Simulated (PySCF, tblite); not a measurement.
# C4H11BO3Si: geometry, infrared bands and NMR shifts

Aim: predict the infrared bands and NMR shifts of C4H11BO3Si (`COB(OC)[C@H]1OC[SiH2]1`).

Computed with tblite 0.8.0 and PySCF 2.14.0, with density-fitted response routines of our own, on a single molecule in the gas phase. Atoms are numbered from 0 throughout.

## Step 1: The starting structure

20 atoms, charge 0, multiplicity 1; geometry from: force field or distance geometry start.

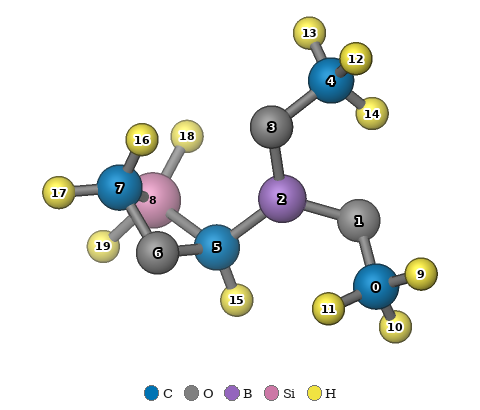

As it starts; carbon blue, oxygen grey, boron purple, silicon pink, hydrogen yellow, atoms numbered.

## Step 2: Geometry optimisation with GFN2-xTB

Job settings and geometry (Å):

```
{"job": {"kind": "relax", "xc": "GFN2-xTB", "basis": "xTB"}, "charge": 0, "multiplicity": 1}
C     -2.042900    -1.760800    -0.296700
O     -1.564700    -0.803400     0.575200
B     -0.450700    -0.070700     0.001100
O     -0.641700     1.384800    -0.167800
C     -1.530700     1.832400     0.810800
C      0.896900    -0.805800    -0.310200
O      1.495100    -0.386400    -1.489100
C      2.189300     0.731000    -1.005800
Si     2.389100    -0.167500     0.593300
H     -3.105000    -1.481700    -0.545800
H     -1.993700    -2.750600     0.203800
H     -1.481600    -1.768500    -1.243900
H     -2.358000     2.408900     0.319800
H     -0.975100     2.506900     1.501300
H     -1.932900     0.951400     1.322900
H      0.818900    -1.905700    -0.151500
H      1.540000     1.621100    -0.996300
H      3.129600     0.918500    -1.551300
H      2.037800     0.556400     1.811200
H      3.575100    -0.999800     0.615900
```

The run is started by

```bash
> OMP_NUM_THREADS=1 python probes_run.py task.json out
```

One launch serves the whole session: the jobs run in the order shown.

What it wrote:

```text
step      E/eV     max force
  0    -797.37584    3.434
  1    -797.84893    1.836
  2    -797.96130    0.833
  3    -798.04071    0.984
  4    -798.16689    0.882
  5    -798.24517    0.626
  6    -798.31419    0.547
  7    -798.36474    0.512
  8    -798.41323    0.544
  9    -798.45634    0.619
 10    -798.50207    0.566
 11    -798.55260    0.540
 12    -798.60673    0.526
 13    -798.65126    0.524
 14    -798.68393    0.469
 15    -798.71191    0.339
 16    -798.73376    0.434
 17    -798.75238    0.447
 18    -798.77148    0.366
 19    -798.79157    0.420
 20    -798.81438    0.299
 21    -798.83738    0.343
 22    -798.85750    0.361
 23    -798.86979    0.344
 24    -798.87874    0.250
 25    -798.88465    0.210
 26    -798.88912    0.152
 27    -798.89199    0.121
 28    -798.89444    0.101
 29    -798.89639    0.105
 30    -798.89802    0.096
 31    -798.89932    0.082
 32    -798.90032    0.081
 33    -798.90106    0.063
 34    -798.90164    0.052
 35    -798.90217    0.052
 36    -798.90269    0.061
 37    -798.90316    0.065
 38    -798.90359    0.050
 39    -798.90399    0.045
 40    -798.90437    0.044
 41    -798.90468    0.049
 42    -798.90496    0.043
 43    -798.90526    0.034
 44    -798.90564    0.049
 45    -798.90613    0.060
 46    -798.90674    0.076
 47    -798.90742    0.066
 48    -798.90810    0.053
 49    -798.90872    0.056
 50    -798.90923    0.057
 51    -798.90964    0.043
 52    -798.90997    0.035
 53    -798.91022    0.028
 54    -798.91041    0.038
 55    -798.91059    0.032
 56    -798.91077    0.028
 57    -798.91093    0.027
 58    -798.91107    0.025
 59    -798.91121    0.030
 60    -798.91139    0.028
 61    -798.91159    0.030
 62    -798.91180    0.029
 63    -798.91200    0.032
 64    -798.91222    0.040
 65    -798.91249    0.038
 66    -798.91281    0.036
 67    -798.91309    0.037
 68    -798.91332    0.032
 69    -798.91352    0.033
 70    -798.91373    0.032
 71    -798.91397    0.036
 72    -798.91426    0.043
 73    -798.91468    0.054
 74    -798.91527    0.065
 75    -798.91600    0.073
 76    -798.91676    0.061
 77    -798.91743    0.068
 78    -798.91807    0.070
 79    -798.91866    0.063
 80    -798.91915    0.065
 81    -798.91959    0.052
 82    -798.92018    0.070
 83    -798.92087    0.075
 84    -798.92162    0.059
 85    -798.92229    0.055
 86    -798.92283    0.046
 87    -798.92333    0.049
 88    -798.92382    0.046
 89    -798.92402    0.065
 90    -798.92462    0.079
 91    -798.92501    0.067
 92    -798.92618    0.055
 93    -798.92673    0.059
 94    -798.92774    0.060
 95    -798.92823    0.048
 96    -798.92853    0.059
 97    -798.92855    0.044
 98    -798.92882    0.030
 99    -798.92896    0.028
100    -798.92924    0.040
101    -798.92951    0.044
102    -798.92985    0.046
103    -798.93028    0.046
104    -798.93098    0.048
105    -798.93195    0.060
106    -798.92653    0.349
107    -798.93299    0.057
108    -798.93360    0.053
109    -798.93311    0.250
110    -798.93540    0.050
111    -798.93595    0.042
112    -798.93617    0.180
113    -798.93726    0.056
114    -798.93786    0.047
115    -798.94028    0.197
116    -798.94252    0.107
117    -798.94422    0.107
118    -798.94298    0.278
119    -798.94749    0.084
120    -798.94904    0.083
121    -798.94953    0.201
122    -798.95266    0.070
123    -798.95395    0.066
124    -798.95467    0.236
125    -798.95757    0.070
126    -798.95864    0.066
127    -798.95964    0.135
128    -798.96120    0.073
129    -798.96207    0.069
130    -798.96541    0.172
131    -798.96720    0.079
132    -798.96847    0.066
133    -798.96980    0.135
134    -798.97064    0.139
135    -798.97172    0.067
136    -798.97242    0.062
137    -798.97342    0.060
138    -798.97431    0.055
139    -798.97474    0.042
140    -798.97504    0.035
141    -798.97532    0.027
142    -798.97546    0.020
143    -798.97554    0.022
144    -798.97562    0.019
145    -798.97569    0.022
146    -798.97578    0.024
147    -798.97590    0.025
148    -798.97608    0.024
149    -798.97633    0.032
150    -798.97658    0.037
151    -798.97678    0.033
152    -798.97693    0.031
153    -798.97704    0.026
154    -798.97714    0.018
155    -798.97723    0.013
156    -798.97729    0.017
157    -798.97734    0.017
158    -798.97739    0.016
159    -798.97746    0.016
160    -798.97754    0.017
161    -798.97761    0.020
162    -798.97768    0.022
163    -798.97777    0.024
164    -798.97790    0.028
165    -798.97812    0.035
166    -798.97842    0.048
167    -798.97881    0.077
168    -798.97895    0.127
169    -798.97983    0.038
170    -798.98054    0.052
171    -798.97855    0.329
172    -798.98222    0.077
173    -798.98322    0.069
174    -798.97267    0.549
175    -798.98429    0.046
176    -798.98502    0.039
177    -798.97726    0.487
178    -798.98600    0.030
179    -798.98655    0.038
180    -798.98674    0.185
181    -798.98749    0.071
182    -798.98773    0.072
183    -798.98843    0.069
184    -798.98865    0.041
185    -798.98885    0.021
186    -798.98904    0.025
187    -798.98940    0.029
188    -798.98970    0.037
189    -798.99003    0.043
190    -798.99049    0.055
191    -798.99104    0.048
192    -798.99161    0.079
193    -798.99214    0.059
194    -798.99269    0.060
195    -798.99305    0.042
196    -798.99341    0.031
197    -798.99361    0.030
198    -798.99375    0.023
199    -798.99384    0.017
200    -798.99389    0.021
201    -798.99391    0.014
202    -798.99395    0.015
203    -798.99400    0.018
204    -798.99405    0.018
205    -798.99409    0.015
206    -798.99413    0.017
207    -798.99417    0.016
208    -798.99421    0.013
209    -798.99425    0.013
210    -798.99430    0.017
211    -798.99435    0.021
212    -798.99442    0.028
213    -798.99454    0.031
214    -798.99469    0.032
215    -798.99484    0.024
216    -798.99490    0.031
217    -798.99499    0.018
218    -798.99505    0.018
219    -798.99514    0.017
220    -798.99519    0.017
221    -798.99524    0.016
222    -798.99528    0.012
223    -798.99530    0.011
224    -798.99531    0.010
```

Relaxation path: (not every step is listed)

```
step  energy from step 0 (eV)  largest force (eV/Å)
   0                   0.0000                3.4341
   1                  -0.4731                1.8363
   2                  -0.5855                0.8330
   3                  -0.6649                0.9843
   4                  -0.7910                0.8821
   5                  -0.8693                0.6264
   6                  -0.9384                0.5468
   7                  -0.9889                0.5120
   8                  -1.0374                0.5445
  29                  -1.5205                0.1052
  50                  -1.5334                0.0573
  71                  -1.5381                0.0359
  92                  -1.5503                0.0551
 113                  -1.5614                0.0555
 134                  -1.5948                0.1393
 155                  -1.6014                0.0135
 176                  -1.6092                0.0385
 197                  -1.6178                0.0298
 218                  -1.6192                0.0179
 219                  -1.6193                0.0171
 220                  -1.6193                0.0167
 221                  -1.6194                0.0157
 222                  -1.6194                0.0124
 223                  -1.6195                0.0107
 224                  -1.6195                0.0098
```

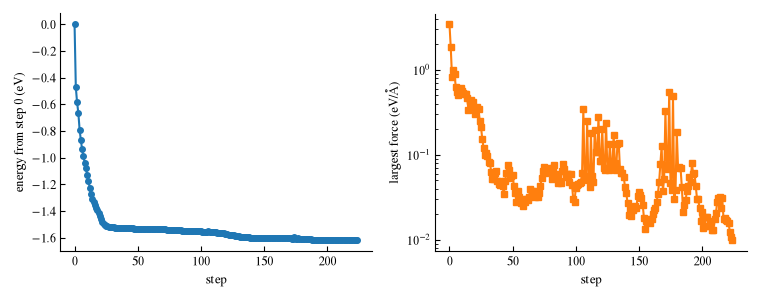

Energy and largest force along the relaxation.

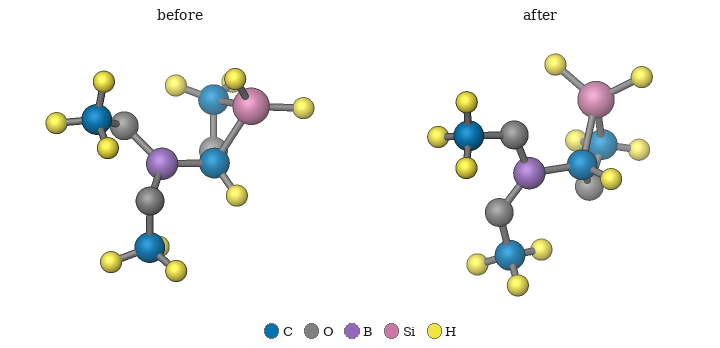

The geometry before (left) and after (right).

Distances of close pairs at the start and the end, largest changes first:

```
  bond  before (Å)  after (Å)  change (Å)
 B2–O3       1.478      1.361      -0.117
 O1–B2       1.452      1.349      -0.103
C7–Si8       1.845      1.926      +0.081
 C5–O6       1.387      1.457      +0.070
C5–Si8       1.858      1.917      +0.059
 C0–H9       1.126      1.092      -0.034
 B2–C5       1.566      1.599      +0.033
 O6–C7       1.401      1.434      +0.032
```

The end geometry stands in the next job.

## Step 3: Vibrational analysis with GFN2-xTB

Job settings and geometry (Å):

```
{"job": {"kind": "ir", "xc": "GFN2-xTB", "basis": "xTB"}, "charge": 0, "multiplicity": 1}
C     -1.843161    -1.438671    -1.068967
O     -1.718174    -0.411334    -0.110640
B     -0.564645    -0.035466     0.478558
O     -0.606952     0.959165     1.406253
C     -1.819233     1.580973     1.777714
C      0.906669    -0.609839     0.226338
O      1.194535    -1.055231    -1.131006
C      2.329222    -0.254967    -1.488437
Si     2.332428     0.671363     0.199854
H     -2.471118    -1.066224    -1.880720
H     -2.332984    -2.297894    -0.603731
H     -0.872690    -1.739346    -1.462432
H     -2.252995     2.110978     0.926868
H     -1.590479     2.287697     2.575671
H     -2.541451     0.841957     2.130408
H      1.099626    -1.449322     0.909009
H      2.102583     0.333234    -2.383144
H      3.182602    -0.901163    -1.717587
H      1.993877     2.089716     0.129555
H      3.467193     0.395051     1.083399
```

What it wrote:

```text
mode    cm-1     km/mol
  1     -13.5      0.02
  2      21.6      2.47
  3      57.0      3.55
  4      95.8      3.45
  5      98.9      0.38
  6     137.8      4.65
  7     169.3      4.19
  8     182.9      2.82
  9     224.8      2.74
 10     276.7      3.56
 11     371.8      6.60
 12     420.5      3.79
 13     447.7     45.68
 14     473.2      3.45
 15     552.7     33.74
 16     590.9     53.65
 17     601.6    119.64
 18     665.9     95.48
 19     719.7     57.77
 20     738.5     61.20
 21     757.3    217.60
 22     856.3     26.13
 23     961.9     41.73
 24    1006.3     59.15
 25    1025.2     98.67
 26    1044.9      3.46
 27    1082.3     26.84
 28    1124.7      2.14
 29    1137.5      3.26
 30    1137.6      7.87
 31    1147.5     32.04
 32    1153.8      5.18
 33    1209.0    213.88
 34    1214.4      5.42
 35    1231.6    141.45
 36    1278.0    510.68
 37    1399.9      4.23
 38    1415.0     35.75
 39    1463.1      2.88
 40    1469.8      2.14
 41    1470.8      2.60
 42    1474.5      3.23
 43    1477.7      8.62
 44    2248.0    344.86
 45    2289.8    297.90
 46    2845.8     60.92
 47    2894.1     66.38
 48    2920.9     36.42
 49    2954.4      5.02
 50    2954.9     66.60
 51    2968.8     33.28
 52    2975.5     35.75
 53    2991.9     26.42
 54    3008.7      7.79
```

Which atoms move in the most intense modes:

```
cm⁻¹  km/mol                               atoms
 602   119.6                  H18 45 %, H19 31 %
 757   217.6                  H18 44 %, H19 42 %
1025    98.7  B2 16 %, C0 16 %, C4 12 %, O6 11 %
1209   213.9          H15 31 %, B2 28 %, O3 24 %
1232   141.4          H15 50 %, B2 21 %, C5 12 %
1278   510.7                    B2 49 %, O1 31 %
2248   344.9                            H19 97 %
2290   297.9                            H18 97 %
```

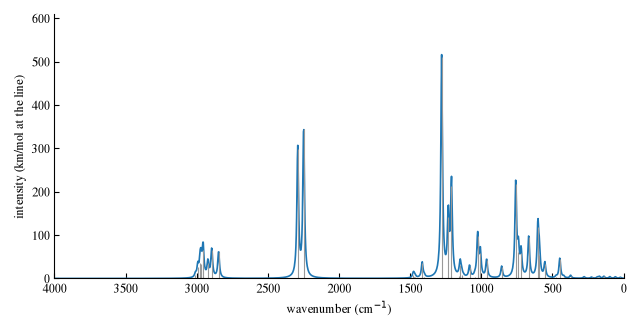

The infrared spectrum from these modes, unscaled. Lines are broadened to a width of 14 cm⁻¹ (Lorentzian).

## Step 4: Shielding tensors: PBE0/pcSseg-1

Same as in step 3 but for these lines:

```diff
@@ -1,2 +1,2 @@
-{"job": {"kind": "ir", "xc": "GFN2-xTB", "basis": "xTB"}, "charge": 0, "multiplicity": 1}
+{"job": {"kind": "nmr", "xc": "PBE0", "basis": "pcSseg-1"}, "charge": 0, "multiplicity": 1}
 C     -1.843161    -1.438671    -1.068967
```

Level: GIAO PBE0/pcSseg-1 NMR shielding, non-relativistic, gas phase.

What it wrote:

```text
coarse grid: 17136 points
cycle   1  E = -698.2252220168  dE =  1.123e+00  |g| = 8.831e-01  |ddm| = 3.858e+00
cycle   2  E = -698.0573371171  dE =  1.679e-01  |g| = 1.313e+00  |ddm| = 1.754e+00
cycle   3  E = -698.3685972163  dE = -3.113e-01  |g| = 9.369e-02  |ddm| = 1.140e+00
cycle   4  E = -698.3697543560  dE = -1.157e-03  |g| = 5.353e-02  |ddm| = 8.984e-02
cycle   5  E = -698.3703007958  dE = -5.464e-04  |g| = 1.221e-02  |ddm| = 4.038e-02
cycle   6  E = -698.3703227902  dE = -2.199e-05  |g| = 4.051e-03  |ddm| = 8.885e-03
cycle   7  E = -698.3703263084  dE = -3.518e-06  |g| = 8.082e-04  |ddm| = 4.218e-03
final grid: 160688 points
cycle   8  E = -698.4534647712  dE = -2.604e-05  |g| = 1.594e-02  |ddm| = 2.522e-02
cycle   9  E = -698.4534089442  dE =  5.583e-05  |g| = 2.390e-02  |ddm| = 2.166e-02
cycle  10  E = -698.4535115781  dE = -1.026e-04  |g| = 1.554e-03  |ddm| = 1.336e-02
cycle  11  E = -698.4535120886  dE = -5.105e-07  |g| = 2.361e-04  |ddm| = 1.345e-03
cycle  12  E = -698.4535120966  dE = -8.004e-09  |g| = 1.372e-04  |ddm| = 3.217e-04
cycle  13  E = -698.4535121001  dE = -3.533e-09  |g| = 2.909e-05  |ddm| = 1.158e-04
cycle  14  E = -698.4535121003  dE = -1.453e-10  |g| = 8.562e-06  |ddm| = 2.412e-05
converged SCF energy = -698.4535121003

GIAO shielding tensors (ppm)
atom      isotropic    diamagn.    paramagn.     s11        s22        s33       span
  0 C      131.644     245.223    -113.579    102.769    108.281    183.882     81.112
  1 O      220.681     396.588    -175.908     52.235    264.801    345.006    292.771
  2 B       73.071     196.001    -122.930     57.755     69.283     92.175     34.420
  3 O      234.918     398.576    -163.658    111.728    261.321    331.704    219.976
  4 C      133.271     241.767    -108.495    106.877    111.147    181.789     74.911
  5 C      112.547     257.078    -144.531     57.090     95.558    184.993    127.904
  6 O      319.466     400.100     -80.633    223.913    357.295    377.191    153.278
  7 C      120.311     251.407    -131.096     70.512     97.159    193.261    122.749
  8 Si     369.042     881.097    -512.055    329.204    352.792    425.130     95.926
  9 H       27.774      29.136      -1.362     24.042     25.484     33.796      9.754
 10 H       27.919      28.924      -1.005     24.003     25.582     34.172     10.169
 11 H       26.470      30.972      -4.502     20.563     29.254     29.593      9.030
 12 H       27.895      29.195      -1.300     24.149     25.766     33.770      9.621
 13 H       28.107      27.677       0.430     23.872     26.355     34.093     10.221
 14 H       27.929      28.443      -0.514     23.933     25.998     33.855      9.921
 15 H       26.531      32.762      -6.231     24.498     25.292     29.802      5.303
 16 H       27.022      30.699      -3.677     23.434     24.785     32.845      9.411
 17 H       26.962      29.222      -2.260     23.427     24.866     32.593      9.166
 18 H       26.624      30.396      -3.773     24.050     25.845     29.976      5.927
 19 H       26.438      29.925      -3.488     23.661     24.776     30.876      7.215
```

Run time: 79 s. Hardware: 1 thread of Arm Neoverse N1, shared host; peak memory 1 GiB.

Shifts follow as δ = σ(reference) − σ, with reference shieldings (ppm) from runs at the same level and on the same kind of geometry: 1H TMS 31.72, 13C TMS 186.9, 29Si TMS 349.2, 17O H2O 336.1, 11B BF3·OEt2 100.1. The references are single molecules in the gas phase, so shifts against H2O, NH3, PH3, H3PO4 or CFCl3 are not on the usual liquid scales and can be off by tens of ppm. Atoms listed in one row are averaged.

```
                      atoms                                                environment  σ (ppm)  δ (ppm)  δ scaled to CDCl3
                         C5                            sp3 CH bonded to B and O and Si    112.5     74.4               70.7
                         C7                                 sp3 CH2 bonded to O and Si    120.3     66.6               63.1
                     C0, C4                                  methyl carbon bonded to O    132.5     54.5               51.2
                        H19  hydrogen on a silicon bonded to 2 C, in a 4-membered ring    26.44     5.28                  –
                        H15             hydrogen on an sp3 CH bonded to B and O and Si    26.53     5.19               5.00
                        H18  hydrogen on a silicon bonded to 2 C, in a 4-membered ring    26.62     5.09                  –
                        H17                  hydrogen on an sp3 CH2 bonded to O and Si    26.96     4.76               4.59
                        H16                  hydrogen on an sp3 CH2 bonded to O and Si    27.02     4.70               4.53
H9, H10, H11, H12, H13, H14                    hydrogen on a methyl carbon bonded to O    27.68     4.03               3.91
                     O1, O3                                      oxygen bonded to C, B    227.8    108.3                  –
                         O6                                               ether oxygen    319.5     16.6                  –
                         B2                                     boron bonded to C, 2 O     73.1     27.0                  –
                        Si8           silicon bonded to 2 C, 2 H, in a 4-membered ring    369.0    -19.9                  –
```

The scaled column applies a straight-line fit of computed shieldings to shifts measured in CDCl3 (root-mean-square error 0.16 ppm for H, 1.9 ppm for C).

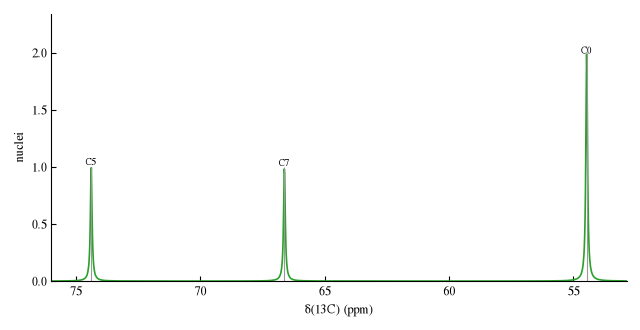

13C lines at the computed shifts, without couplings. Lines are broadened to a width of 0.08 ppm (Lorentzian).

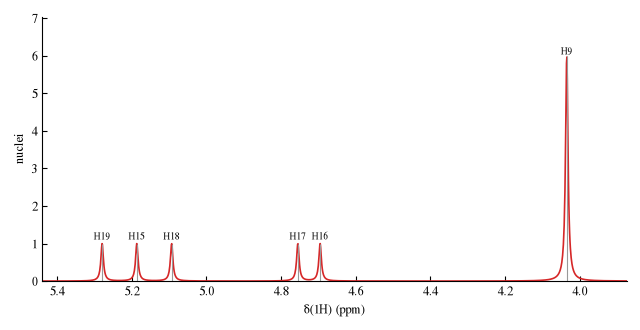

1H lines at the computed shifts, without couplings. Lines are broadened to a width of 0.01 ppm (Lorentzian).

Charges from the same density, by scheme (e):

```
 atoms  Mulliken    IAO  Hirshfeld  ESP fit
C0, C4     -0.02  -0.20      -0.04    -0.12
O1, O3     -0.52  -0.40      -0.18    -0.43
    B2      0.68   0.47       0.23     0.72
    C5     -0.40  -0.33      -0.12    -0.14
    O6     -0.53  -0.41      -0.16    -0.31
    C7     -0.19  -0.32      -0.09    -0.10
   Si8      0.58   0.73       0.35     0.35
```

ESP fit charges:

C0 -0.06; O1 -0.41; B2 0.72; O3 -0.45; C4 -0.18; C5 -0.14; O6 -0.31; C7 -0.10; Si8 0.35; H9 0.09; H10 0.08; H11 0.04; H12 0.10; H13 0.13; H14 0.09; H15 0.06; H16 0.07; H17 0.07; H18 -0.08; H19 -0.09

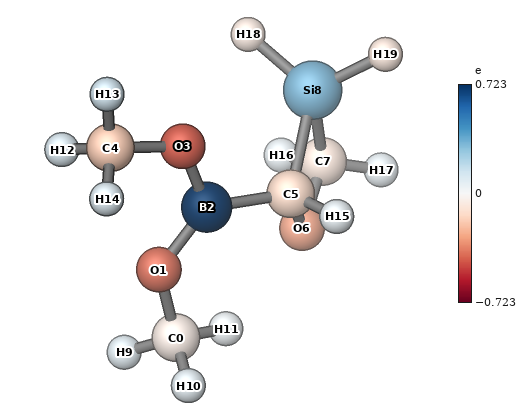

ESP fit charges, as colours on the atoms.

Mayer bond orders: C0–O1 0.87, O1–B2 1.21, B2–O3 1.16, O3–C4 0.88, B2–C5 0.89, C5–O6 0.86, O6–C7 0.90, C7–Si8 0.93, Si8–C5 0.92.

Ring of atoms C5, O6, C7, Si8: NICS(0) 2.0, NICS(1) 1.3, NICS(1)zz 6.9 ppm (means of both faces).

## Step 5: What came out

```
                                                               quantity                                   value
                              strongest single infrared mode (GFN2-xTB)                   1278 cm⁻¹, 511 km/mol
                                           zero-point energy (GFN2-xTB)                           93.5 kcal/mol
13C shifts against TMS (PBE0/pcSseg-1, means over atoms taken as alike)                    74.4, 66.6, 54.5 ppm
 1H shifts against TMS (PBE0/pcSseg-1, means over atoms taken as alike)  5.28, 5.19, 5.09, 4.76, 4.70, 4.03 ppm
17O shifts against H2O (PBE0/pcSseg-1, means over atoms taken as alike)                         108.3, 16.6 ppm
                            11B shifts against BF3·OEt2 (PBE0/pcSseg-1)                                27.0 ppm
                                29Si shifts against TMS (PBE0/pcSseg-1)                               -19.9 ppm
```

In words: Relaxing lowered the energy by 1.619 eV in 224 steps; the close pair that moved most is B2–O3, from 1.478 to 1.361 Å. The lowest mode is slightly imaginary (14i cm⁻¹), a soft motion within the noise of the Hessian, so the minimum is not strictly shown. The strongest single mode, at 1278 cm⁻¹, moves mainly B2 and O1. Unscaled tight-binding wavenumbers are off by several per cent, some by more. Its intensities can rank the bands wrongly. C5 (sp3 CH bonded to B and O and Si) lies farthest downfield among carbon, at 74.4 ppm; deshielded by the electronegative neighbour. At PBE0/pcSseg-1: Shielding is most anisotropic at O1, O3 (span 256 ppm, paramagnetic term -170 ppm).
